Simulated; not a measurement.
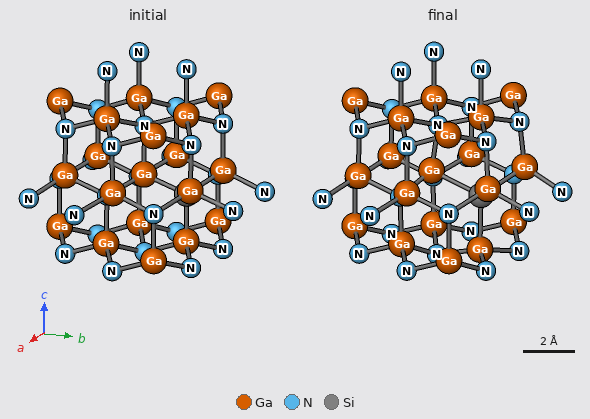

The structure of a defect cell of composition Ga48N47Si (cell charge +1) before (left) and after (right) a relaxation, at one scale.

Style: ball-and-stick. Shown: the atoms within 5.0 Å of the atom that moves most (axes of the cell of the calculation (origin shifted)), slightly off an axis.

Computed with DFT, PBEsol, PAW, plane waves. Settings: plane-wave cutoff 420 eV; k-point mesh 1 × 1 × 1; mesh shifted by (0.25, 0.25, 0.25); collinear spin; atoms relaxed in a fixed cell; force threshold 0.03 eV/Å; at most 80 steps.

> Summarise the run.

After 5 geometry steps the energy has fallen by 5.953 eV per cell of the calculation. Largest force component: 8 eV/Å at the start, 0.017 eV/Å at the end. The largest moves, 0.36 Å, are those of Ga atoms. By element the largest moves are Ga 0.36 Å, N 0.15 Å, Si 0.07 Å. The lattice vectors keep their values. Near-neighbour distances that change, for instance: Ga–Si 1.888 → 2.263 Å, Ga–Si 1.961 → 2.304 Å, Ga–Si 1.969 → 2.255 Å, Ga–N 2.005 → 1.927 Å. Among the angles between lasting bonds that change: N–Ga–Si 111.2° → 98.5°, Ga–N–Ga 112.6° → 100.8°, N–Ga–Si 112.1° → 100.7°.

Limits of the set-up: the cell is charged, on a uniform background, and energies carry no finite-size correction.

The PBEsol relaxation behind this (96 atoms in its input) took 8.9 s (wall time) on one NVIDIA GB200 GPU, with 8 threads of Arm Neoverse V2. Command: `dft run in.yaml --threads 8 --pin off --max-ram 118750MiB --runs-dir r --events-out ev --progress --plain --backend cuda --devices 0, --max-vram 170GiB`. The host was shared with other jobs. The program was a development build.
